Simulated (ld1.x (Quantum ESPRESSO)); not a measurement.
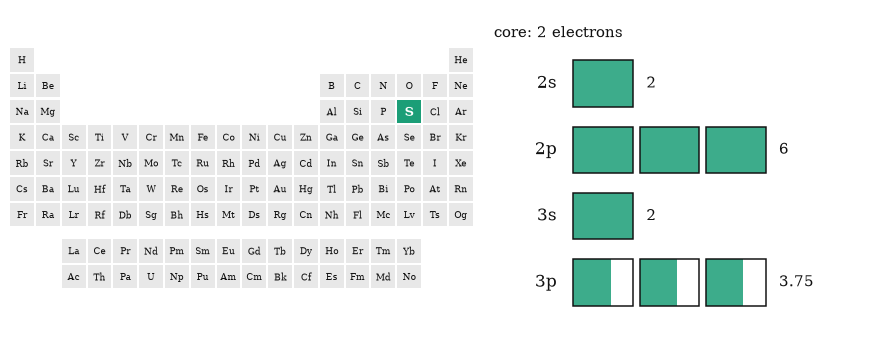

Left, the place of sulfur in the periodic table; right, the valence shells of the reference configuration: a box for each of the 2l + 1 orbitals, shaded by the share of the shell that is filled, with the electron count at the right.

**Run report: S, pseudopotential generation (part 1 of 2)**

Sulfur (S, Z = 16), core [He], reference valence 2s2 2p6 3s2 3p3.75 (an ion of charge +0.25), valence charge 14. Computed at this level: ultrasoft potential, PBE, scalar-relativistic, made with ld1.x (Quantum ESPRESSO) 7.5.

**Input file**
```
 &input
   title='S', zed=16., rel=1, dft='PBE', iswitch=3,
   config='[Ne] 3s2 3p3.75',
   nld=2, rlderiv=0.90, eminld=-18.0, emaxld=5.0, deld=0.04
 /
 &inputp
   pseudotype=3, tm=.true., lloc=-2, rcloc=0.64,
   nlcc=.false.,
   which_augfun='PSQ', rmatch_augfun_nc=.true.,
   file_pseudopw='S.UPF', file_wfcaegen='ae.wfc', file_wfcncgen='nc.wfc', file_beta='beta', file_chi='chi', file_wfcusgen='us.wfc'
 /
4
2S  1  0   2.00   0.00  0.64  0.80  0.0
3S  2  0   2.00   0.00  0.64  0.80  0.0
2P  2  1   6.00   0.00  0.64  0.80  0.0
3P  3  1   3.75   0.00  0.64  0.80  0.0
 &test
   configts(1)='2s2 2p6 3s2 3p3.75'
 /
```

**Input of the test run**
```
 &input
   title='S', zed=16., rel=1, dft='PBE', iswitch=2,
   config='[Ne] 3s2 3p3.75'
 /
 &test
   file_pseudo='S.UPF', nconf=8,
   configts(1)='2s2 2p6 3s2 3p3.75',
   configts(2)='2s2 2p6 3s2 3p4',
   configts(3)='2s2 2p6 3s2 3p3',
   configts(4)='2s2 2p6 3s2 3p2',
   configts(5)='2s2 2p6 3s1 3p5',
   configts(6)='2s2 2p5 3s2 3p4',
   configts(7)='2s2 2p6 3s2 3p4.3',
   configts(8)='2s1 2p6 3s2 3p4'
 /
```

Command:
```bash
ld1.x < S.in > S.out
```

**Log**
```
     Program LD1 v.7.5
     --------------------------- All-electron run ----------------------------

     S
     scalar relativistic calculation

     atomic number is 16.00
     dft =PBE   lsd =0 sic =0 latt =0  beta=0.20 tr2=1.0E-14
     Exchange-correlation= PBE
                           (   1   4   3   4   0   0   0)
     mesh =1151 r(mesh) =  99.72449 a.u. xmin = -7.00 dx = 0.01250
     1 Ry =  13.60569312 eV, c = 137.03599908

     n l     nl                  e(Ry)          e(Ha)          e(eV)
     1 0     1S 1( 2.00)      -177.0345       -88.5172     -2408.6766
     2 0     2S 1( 2.00)       -15.7588        -7.8794      -214.4092
     2 1     2P 1( 6.00)       -11.7018        -5.8509      -159.2108
     3 0     3S 1( 2.00)        -1.4475        -0.7238       -19.6945
     3 1     3P 1( 3.75)        -0.6837        -0.3419        -9.3024

     final scf error:  5.1E-15 reached in  24 iterations

     Etot =    -797.943596 Ry,    -398.971798 Ha,  -10856.575697 eV

     Ekin =     800.989734 Ry,     400.494867 Ha,   10898.020517 eV
     Encl =   -1899.662909 Ry,    -949.831455 Ha,  -25846.230583 eV
     Eh   =     351.515515 Ry,     175.757758 Ha,    4782.612228 eV
     Exc  =     -50.785936 Ry,     -25.392968 Ha,    -690.977859 eV

     normalization and overlap integrals

     s(1S/1S) =  1.000000  <r> =   0.0969  <r2> =    0.0126  r(max) =   0.0633
     s(2S/2S) =  1.000000  <r> =   0.4790  <r2> =    0.2730  r(max) =   0.3877
     s(2P/2P) =  1.000000  <r> =   0.4425  <r2> =    0.2448  r(max) =   0.3254
     s(3S/3S) =  1.000000  <r> =   1.6805  <r2> =    3.2806  r(max) =   1.4048
     s(3P/3P) =  1.000000  <r> =   2.0209  <r2> =    4.8885  r(max) =   1.5919

     ------------------------ End of All-electron run ------------------------

     --------------------- Generating US pseudopotential ---------------------

      Generating local potential from pseudized AE potential:
      Matching radius rcloc =   0.6400
      Enforcing V''(0)=0 (lloc=-2)

      Local pseudo, rcloc= 0.639 Estimated cut-off energy=    73.49 Ry
      Wfc-us  2S rcutus= 0.800  Estimated cut-off energy=    82.41 Ry
      Wfc-us  3S rcutus= 0.800  Estimated cut-off energy=   171.73 Ry
      Wfc-us  2P rcutus= 0.800  Estimated cut-off energy=   129.75 Ry
      Wfc-us  3P rcutus= 0.800  Estimated cut-off energy=   250.97 Ry

     Q pseudized with Bessel functions
     Expected ecutrho=     670.3565 due to l1=  1   l2=  1

     ------------------- End of pseudopotential generation -------------------

     --------------------------- All-electron run ----------------------------

     S
     scalar relativistic calculation

     atomic number is 16.00
     dft =PBE   lsd =0 sic =0 latt =0  beta=0.20 tr2=1.0E-14
     Exchange-correlation= PBE
                           (   1   4   3   4   0   0   0)
     mesh =1151 r(mesh) =  99.72449 a.u. xmin = -7.00 dx = 0.01250
     1 Ry =  13.60569312 eV, c = 137.03599908

     n l     nl                  e(Ry)          e(Ha)          e(eV)
     1 0     1S 1( 2.00)      -177.0345       -88.5172     -2408.6766
     2 0     2S 1( 2.00)       -15.7588        -7.8794      -214.4092
     2 1     2P 1( 6.00)       -11.7018        -5.8509      -159.2108
     3 0     3S 1( 2.00)        -1.4475        -0.7238       -19.6945
     3 1     3P 1( 3.75)        -0.6837        -0.3419        -9.3024

     final scf error:  5.1E-15 reached in  24 iterations

     Etot =    -797.943596 Ry,    -398.971798 Ha,  -10856.575697 eV

     Ekin =     800.989734 Ry,     400.494867 Ha,   10898.020517 eV
     Encl =   -1899.662909 Ry,    -949.831455 Ha,  -25846.230583 eV
     Eh   =     351.515515 Ry,     175.757758 Ha,    4782.612228 eV
     Exc  =     -50.785936 Ry,     -25.392968 Ha,    -690.977859 eV

     normalization and overlap integrals

     s(1S/1S) =  1.000000  <r> =   0.0969  <r2> =    0.0126  r(max) =   0.0633
     s(2S/2S) =  1.000000  <r> =   0.4790  <r2> =    0.2730  r(max) =   0.3877
     s(2P/2P) =  1.000000  <r> =   0.4425  <r2> =    0.2448  r(max) =   0.3254
     s(3S/3S) =  1.000000  <r> =   1.6805  <r2> =    3.2806  r(max) =   1.4048
     s(3P/3P) =  1.000000  <r> =   2.0209  <r2> =    4.8885  r(max) =   1.5919

     ------------------------ End of All-electron run ------------------------

     Computing logarithmic derivative in   0.90139
     Computing logarithmic derivative in   0.90139
     Computing the partial wave expansion
     R is outside the sphere for l=    0 j= 0.00
     R is outside the sphere for l=    0 j= 0.00
     R is outside the sphere for l=    1 j= 0.00
     R is outside the sphere for l=    1 j= 0.00

     ---------------------- Testing the pseudopotential ----------------------

     S
     scalar relativistic calculation

     atomic number is 16.00   valence charge is 14.00
     dft =PBE   lsd =0 sic =0 latt =0  beta=0.20 tr2=1.0E-14
     mesh =1151 r(mesh) =  99.72449 xmin = -7.00 dx = 0.01250

     n l     nl             e AE (Ry)        e PS (Ry)    De AE-PS (Ry)
     1 0     2S   1( 2.00)      -15.75878      -15.75808       -0.00070
     2 1     2P   1( 6.00)      -11.70178      -11.70106       -0.00072
     2 0     3S   1( 2.00)       -1.44752       -1.44741       -0.00011
     3 1     3P   1( 3.75)       -0.68371       -0.68362       -0.00009

     eps = 2.0E-16  iter =  8

     Etot =    -797.943596 Ry,    -398.971798 Ha,  -10856.575697 eV
     Etotps =  -303.137025 Ry,    -151.568512 Ha,   -4124.389335 eV

     Ekin =     120.312070 Ry,      60.156035 Ha,    1636.929106 eV
     Encl =    -575.146427 Ry,    -287.573214 Ha,   -7825.265789 eV
     Ehrt =     204.674295 Ry,     102.337147 Ha,    2784.735648 eV
     Ecxc =     -29.042685 Ry,     -14.521343 Ha,    -395.145865 eV
     Epseu=     -23.934278 Ry,     -11.967139 Ha,    -325.642435 eV

     ---------------------- End of pseudopotential test ----------------------
```

**Output of the test run (extracts)**
```
     ---------------------- Testing the pseudopotential ----------------------

     S
     scalar relativistic calculation

     atomic number is 16.00   valence charge is 14.00
     dft =PBE   lsd =0 sic =0 latt =0  beta=0.20 tr2=1.0E-14
     mesh =1151 r(mesh) =  99.72449 xmin = -7.00 dx = 0.01250

     n l     nl             e AE (Ry)        e PS (Ry)    De AE-PS (Ry)
     1 0     2S   1( 2.00)      -15.75878      -15.75808       -0.00070
     2 1     2P   1( 6.00)      -11.70178      -11.70106       -0.00072
     2 0     3S   1( 2.00)       -1.44752       -1.44741       -0.00011
     3 1     3P   1( 3.75)       -0.68371       -0.68362       -0.00009

     eps = 2.0E-16  iter =  8

     Etot =    -797.943596 Ry,    -398.971798 Ha,  -10856.575697 eV
     Etotps =  -303.137025 Ry,    -151.568512 Ha,   -4124.389336 eV

     Ekin =     120.312070 Ry,      60.156035 Ha,    1636.929106 eV
     Encl =    -575.146427 Ry,    -287.573214 Ha,   -7825.265789 eV
     Ehrt =     204.674295 Ry,     102.337147 Ha,    2784.735648 eV
     Ecxc =     -29.042685 Ry,     -14.521343 Ha,    -395.145865 eV
     Epseu=     -23.934278 Ry,     -11.967139 Ha,    -325.642435 eV

     ---------------------- End of pseudopotential test ----------------------

     ---------------------- Testing the pseudopotential ----------------------

     S
     scalar relativistic calculation

     atomic number is 16.00   valence charge is 14.00
     dft =PBE   lsd =0 sic =0 latt =0  beta=0.20 tr2=1.0E-14
     mesh =1151 r(mesh) =  99.72449 xmin = -7.00 dx = 0.01250

     n l     nl             e AE (Ry)        e PS (Ry)    De AE-PS (Ry)
     1 0     2S   1( 2.00)      -15.56031      -15.56032        0.00001
     2 1     2P   1( 6.00)      -11.50299      -11.50336        0.00038
     2 0     3S   1( 2.00)       -1.26832       -1.26826       -0.00006
     3 1     3P   1( 4.00)       -0.51514       -0.51506       -0.00007

     eps = 1.2E-15  iter =  8

     Etot =    -798.093271 Ry,    -399.046635 Ha,  -10858.612127 eV
     Etotps =  -303.286690 Ry,    -151.643345 Ha,   -4126.425629 eV
     dEtot_ae =      -0.149675 Ry
     dEtot_ps =      -0.149665 Ry,   Delta E=      -0.000010 Ry

     Ekin =     120.705067 Ry,      60.352534 Ha,    1642.276102 eV
     Encl =    -577.923561 Ry,    -288.961780 Ha,   -7863.050618 eV
     Ehrt =     207.311759 Ry,     103.655879 Ha,    2820.620168 eV
     Ecxc =     -29.188938 Ry,     -14.594469 Ha,    -397.135733 eV
     Epseu=     -24.191017 Ry,     -12.095508 Ha,    -329.135547 eV

     ---------------------- End of pseudopotential test ----------------------

     ---------------------- Testing the pseudopotential ----------------------

     S
     scalar relativistic calculation

     atomic number is 16.00   valence charge is 14.00
     dft =PBE   lsd =0 sic =0 latt =0  beta=0.20 tr2=1.0E-14
     mesh =1151 r(mesh) =  99.72449 xmin = -7.00 dx = 0.01250

     n l     nl             e AE (Ry)        e PS (Ry)    De AE-PS (Ry)
     1 0     2S   1( 2.00)      -16.42324      -16.41929       -0.00395
     2 1     2P   1( 6.00)      -12.36778      -12.36203       -0.00575  !
     2 0     3S   1( 2.00)       -2.03078       -2.03043       -0.00034
     3 1     3P   1( 3.00)       -1.23448       -1.23429       -0.00019

     eps = 4.1E-15  iter =  6

     Etot =    -797.228268 Ry,    -398.614134 Ha,  -10846.843170 eV
     Etotps =  -302.421743 Ry,    -151.210872 Ha,   -4114.657433 eV
     dEtot_ae =       0.715328 Ry
     dEtot_ps =       0.715282 Ry,   Delta E=       0.000046 Ry

     Ekin =     118.417209 Ry,      59.208604 Ha,    1611.148204 eV
     Encl =    -565.845446 Ry,    -282.922723 Ha,   -7698.719489 eV
     Ehrt =     196.216307 Ry,      98.108153 Ha,    2669.658854 eV
     Ecxc =     -28.552249 Ry,     -14.276124 Ha,    -388.473137 eV
     Epseu=     -22.657564 Ry,     -11.328782 Ha,    -308.271864 eV

     ---------------------- End of pseudopotential test ----------------------

     ---------------------- Testing the pseudopotential ----------------------

     S
     scalar relativistic calculation

     atomic number is 16.00   valence charge is 14.00
     dft =PBE   lsd =0 sic =0 latt =0  beta=0.20 tr2=1.0E-14
     mesh =1151 r(mesh) =  99.72449 xmin = -7.00 dx = 0.01250

     n l     nl             e AE (Ry)        e PS (Ry)    De AE-PS (Ry)
     1 0     2S   1( 2.00)      -17.45127      -17.43984       -0.01143  !
     2 1     2P   1( 6.00)      -13.39944      -13.38214       -0.01730  !
     2 0     3S   1( 2.00)       -2.89551       -2.89449       -0.00102
     3 1     3P   1( 2.00)       -2.05644       -2.05590       -0.00054

     eps = 8.6E-16  iter =  9

     Etot =    -795.590456 Ry,    -397.795228 Ha,  -10824.559602 eV
     Etotps =  -300.784162 Ry,    -150.392081 Ha,   -4092.377010 eV
     dEtot_ae =       2.353140 Ry
     dEtot_ps =       2.352863 Ry,   Delta E=       0.000277 Ry

     Ekin =     113.941239 Ry,      56.970620 Ha,    1550.249536 eV
     Encl =    -551.447571 Ry,    -275.723785 Ha,   -7502.826418 eV
     Ehrt =     184.052991 Ry,      92.026496 Ha,    2504.168518 eV
     Ecxc =     -27.806515 Ry,     -13.903257 Ha,    -378.326908 eV
     Epseu=     -19.524308 Ry,      -9.762154 Ha,    -265.641738 eV

     ---------------------- End of pseudopotential test ----------------------

     ---------------------- Testing the pseudopotential ----------------------

     S
     scalar relativistic calculation

     atomic number is 16.00   valence charge is 14.00
     dft =PBE   lsd =0 sic =0 latt =0  beta=0.20 tr2=1.0E-14
     mesh =1151 r(mesh) =  99.72449 xmin = -7.00 dx = 0.01250

     n l     nl             e AE (Ry)        e PS (Ry)    De AE-PS (Ry)
     1 0     2S   1( 2.00)      -15.66628      -15.68330        0.01702  !
     2 1     2P   1( 6.00)      -11.60794      -11.63150        0.02356  !
     2 0     3S   1( 1.00)       -1.31802       -1.31975        0.00173
     3 1     3P   1( 5.00)       -0.55568       -0.55562       -0.00006

     eps = 3.2E-15  iter = 12

     Etot =    -797.335435 Ry,    -398.667718 Ha,  -10848.301247 eV
     Etotps =  -302.527969 Ry,    -151.263984 Ha,   -4116.102702 eV
     dEtot_ae =       0.608161 Ry
     dEtot_ps =       0.609056 Ry,   Delta E=      -0.000895 Ry

     Ekin =     124.725203 Ry,      62.362602 Ha,    1696.972840 eV
     Encl =    -576.192937 Ry,    -288.096469 Ha,   -7839.504282 eV
     Ehrt =     206.003665 Ry,     103.001833 Ha,    2802.822651 eV
     Ecxc =     -29.089075 Ry,     -14.544538 Ha,    -395.777030 eV
     Epseu=     -27.974825 Ry,     -13.987412 Ha,    -380.616882 eV

     ---------------------- End of pseudopotential test ----------------------

     ---------------------- Testing the pseudopotential ----------------------

     S
     scalar relativistic calculation

     atomic number is 16.00   valence charge is 14.00
     dft =PBE   lsd =0 sic =0 latt =0  beta=0.20 tr2=1.0E-14
     mesh =1151 r(mesh) =  99.72449 xmin = -7.00 dx = 0.01250

     n l     nl             e AE (Ry)        e PS (Ry)    De AE-PS (Ry)
     1 0     2S   1( 2.00)      -18.00764      -18.11580        0.10816  !
     2 1     2P   1( 5.00)      -14.08658      -14.17349        0.08690  !
     2 0     3S   1( 2.00)       -2.26055       -2.28791        0.02736  !
     3 1     3P   1( 4.00)       -1.41136       -1.39934       -0.01202  !

     eps = 9.9E-16  iter = 12

     Etot =    -785.327716 Ry,    -392.663858 Ha,  -10684.927908 eV
     Etotps =  -290.482119 Ry,    -145.241060 Ha,   -3952.210574 eV
     dEtot_ae =      12.615880 Ry
     dEtot_ps =      12.654906 Ry,   Delta E=      -0.039026 Ry

     Ekin =     142.000649 Ry,      71.000324 Ha,    1932.017249 eV
     Encl =    -538.024650 Ry,    -269.012325 Ha,   -7320.198276 eV
     Ehrt =     181.170277 Ry,      90.585139 Ha,    2464.947197 eV
     Ecxc =     -26.607600 Ry,     -13.303800 Ha,    -362.014845 eV
     Epseu=     -49.020795 Ry,     -24.510398 Ha,    -666.961899 eV

     ---------------------- End of pseudopotential test ----------------------
```

(Continued in part 2.) Outcome of the run: generated.

The calculation behind this took 5.9 s on one thread (processor not recorded).
